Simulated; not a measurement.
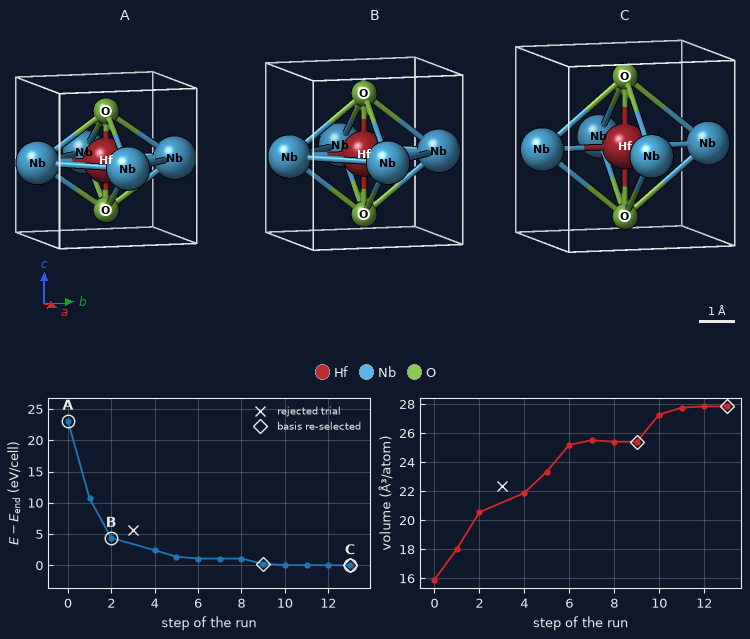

Frames of a relaxation of a crystal of HfNb$_{2}$O$_{2}$ (a generated structure, set up in P4/mmm) (coarse preliminary run), marked on the history of the run. A ball-and-stick model of the cell of the calculation, seen slightly off an axis.

Method: DFT PBE, scalar-relativistic, plane waves, PAW. Settings: plane-wave cutoff 420 eV; k-point mesh 4 × 4 × 4; occupations gaussian; smearing width 0.1 eV; no spin polarisation; cell and atoms relaxed; force threshold 0.04 eV/Å; at most 70 steps.

### Describe the path.

Over 10 accepted moves (13 points after the start) the energy falls by 23.111 eV per cell of the calculation. Largest force component: 34 eV/Å at the start, 0.034 eV/Å at the end. Pressure: 155.34 GPa at the start and 0.23 GPa at the end. The line search rejected the trial step at point 3 of the run, counted from 0. The SCF was repeated twice at an unchanged geometry on a basis and grid sized afresh for the cell, which shifted the energy by 0.848 eV per cell of the calculation at most. The largest moves relative to the cell, 0.33 Å, are those of O atoms. Nb and Hf stay in place. The volume changes by +75.1 %, with a = b 4.185 → 5.064 Å (+21.0 %), c 4.541 → 5.430 Å (+19.6 %). Among the contacts that change: Nb–O 2.542 → 3.260 Å, Nb–Nb 2.959 → 3.581 Å, Hf–O 1.444 → 2.053 Å, Hf–Nb 2.092 → 2.532 Å. The space group stays P4/mmm (No. 123). Energy changes below include the shifts from bases selected anew. From step 0 to 2: O atoms move most (0.19 Å), volume +29.3 %, energy −18.726 eV per cell of the calculation. From step 2 to 13: O atoms move most (0.12 Å), volume +35.4 %, energy −4.385 eV per cell of the calculation.

```csv
step,"E − E(0), meV/atom","largest force component, eV/Å","pressure, GPa","volume, Å³/atom",note
0,0.00,33.7366,155.34,15.902,
1,-2483.37,14.8711,81.01,18.024,
2,-3745.13,10.4389,36.40,20.558,
3,-3504.39,38.3719,30.64,22.380,rejected
4,-4137.79,5.7681,22.34,21.884,
5,-4344.26,0.2348,11.41,23.357,
6,-4404.89,0.0032,1.07,25.194,
7,-4403.89,0.0014,-0.47,25.516,
8,-4404.58,0.0058,0.00,25.413,
9,-4574.24,0.3246,6.37,25.413,"same geometry, new basis"
10,-4614.17,0.0915,1.11,27.282,
11,-4616.21,0.0493,0.15,27.757,
12,-4616.37,0.0302,0.07,27.844,
13,-4622.21,0.0343,0.23,27.844,"same geometry, new basis"
```

Limits of the set-up: the k-point mesh may be coarse for a cell with partly filled bands; without a dispersion correction the spacing of layers or molecules that only dispersion holds together is unreliable.

Run time: the PBE cell relaxation behind this (5 atoms in its input) took 75 s of wall time on one thread of Intel Xeon Platinum 8375C (Ice Lake), with a peak memory of 0.48 GiB. Launch command: `dft run input.yaml --threads 1 --pin off --max-ram 2560MiB --backend cpu --events-out ev --progress --plain --runs-dir out`. The host was shared with other jobs. The program was a development build.
